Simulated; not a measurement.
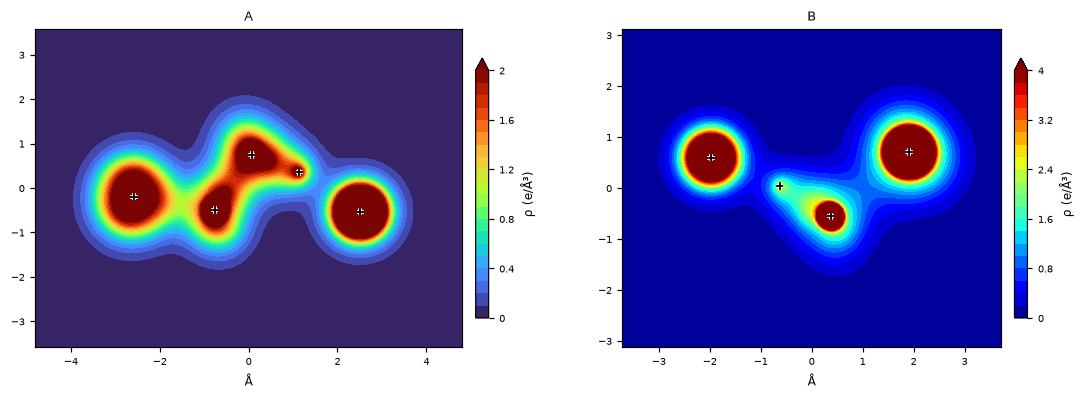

The electron density of 2 systems, each on a plane through atoms (crosses mark nuclei in the plane).

The calculation used RKS PBE0-D4/def2-TZVPPD.

System 1: C₂H₅Cl···F (charge −1), the plane of atoms C2, C3 and H4. The reactant side of a reaction path; geometry: PBE0-D4/def2-TZVPD.

```xyz
9

Cl    2.2897   -0.5111   -0.7982
C     0.5280    0.0177   -0.6527
C    -0.0666   -0.1800    0.6970
H    -1.1389    0.1985    0.5897
F    -2.5638    0.8063    0.0848
H     0.0105   -0.5586   -1.4166
H     0.5365    1.0649   -0.9471
H    -0.0621   -1.2351    0.9854
H     0.4669    0.3974    1.4576
```

System 2: F···CH₂BrF (charge −1), the plane of atoms Br4, C2 and H6. The product side of a reaction path; geometry: PBE0-D4/def2-TZVPD.

```xyz
6

F    -0.6236   -1.8461    1.1901
C     0.1489    0.1795   -0.2763
F    -0.5746    0.3074   -1.4345
Br    0.1104    1.9381    0.6505
H     1.1992    0.0747   -0.5558
H    -0.2602   -0.6536    0.4261
```

Question: Which map belongs to which system?

Answer: Panel A is system 1, C₂H₅Cl···F: the plane holds Cl, C, H and F. F5···H4 (1.63 Å): the density falls to about 0.37 e/Å³ on the way. Panel B is system 2, F···CH₂BrF: the plane holds F, C, Br and H. F1···H6 (1.46 Å): the density falls to about 0.54 e/Å³ on the way.

Cost: of two timed runs behind this (PBE0-D4/def2-TZVPPD; inputs of 6 to 9 atoms), the shorter took 1.6 s of wall time and the longer 2.3 s, on 4 threads of virtual AMD Turin. Launch command: `dft run in.yaml --threads 4 --pin off --events-out ev --progress --plain --max-ram 9574MiB`. The hosts were shared, so the times are rough. The program was a development build.
